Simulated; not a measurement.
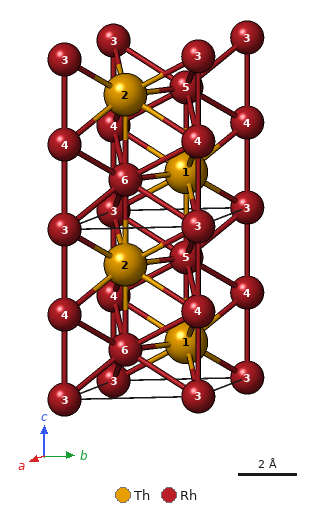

This is the input geometry for a relaxation of solid ThRh2 (built on the InNi2 type) (coarse preliminary run). The picture is a ball-and-stick view of the cell of the calculation, repeated 1 × 1 × 2 with one cell outlined, seen slightly off an axis.

Case: volume 18.802 Å^3/atom.

Method: DFT PBEsol, scalar-relativistic, plane waves, PAW.

Input
```yaml
crystal:
  lattice:
    - [4.6800095156, 0.0, 0.0]
    - [-2.3400047578, 4.0530071304, 0.0]
    - [0.0, 0.0, 5.9474523001]
  atoms:
    - { symbol: Th, position: [0.3333333333, 0.6666666667, 0.25] }
    - { symbol: Th, position: [0.6666666667, 0.3333333333, 0.75] }
    - { symbol: Rh, position: [0.0, 0.0, 0.0] }
    - { symbol: Rh, position: [0.0, 0.0, 0.5] }
    - { symbol: Rh, position: [0.3333333333, 0.6666666667, 0.75] }
    - { symbol: Rh, position: [0.6666666667, 0.3333333333, 0.25] }
basis:
  ecutwfc: 420
  ecutrho_ratio: 4
kpoints:
  mp_grid: { grid: [4, 4, 4] }
hamiltonian:
  xc: pbesol
scf:
  occupations: { method: gaussian, width: 0.05 }
output:
  forces: true
  stress: true
  eigenvalues: true
relax:
  f_tol: 0.04
  max_steps: 40
  cell: { stress_tol: 0.4, fix: [volume] }
```

Command:
```bash
dft run input.yaml --threads 4 --pin off --max-ram 8192MiB --backend cpu --events-out ev --progress --plain --runs-dir out
```

Q: Where does the relaxation end?

A: Over 2 accepted moves (3 points after the start) the energy falls by 0.3 meV per atom. All forces vanish by symmetry, so only the cell relaxes. The pressure goes from −3.51 to −3.61 GPa. At 1 point the geometry stayed and the basis and grid were re-selected for the new cell (energy shift of less than 0.05 meV per atom at most each time). No atom moves by more than 0.005 Å relative to the cell. The drawn cell changes at constant volume: a = b 4.680 → 4.691 Å (+0.2 %), c 5.947 → 5.919 Å (−0.5 %). Among the contacts that change: Th1–Rh5 2.974 → 2.960 Å, Rh3–Rh4 2.974 → 2.960 Å, Th1–Rh6 2.702 → 2.708 Å. The space group stays P6_3/mmc (No. 194).

The structure at the end:

```
CELL_PARAMETERS angstrom
4.69116 0.00000 0.00000
-2.34558 4.06267 0.00000
0.00000 0.00000 5.91920
ATOMIC_POSITIONS crystal
Th 0.33333 0.66667 0.25000
Th 0.66667 0.33333 0.75000
Rh 0.00000 0.00000 0.00000
Rh 0.00000 0.00000 0.50000
Rh 0.33333 0.66667 0.75000
Rh 0.66667 0.33333 0.25000
```

Time and hardware: a run of the PBEsol fixed-volume relaxation behind this (6 atoms in its input) needed 6 s of wall time on 4 threads of Arm Neoverse V1, with a peak memory of 0.51 GiB. The host was shared, and the program was a development build.
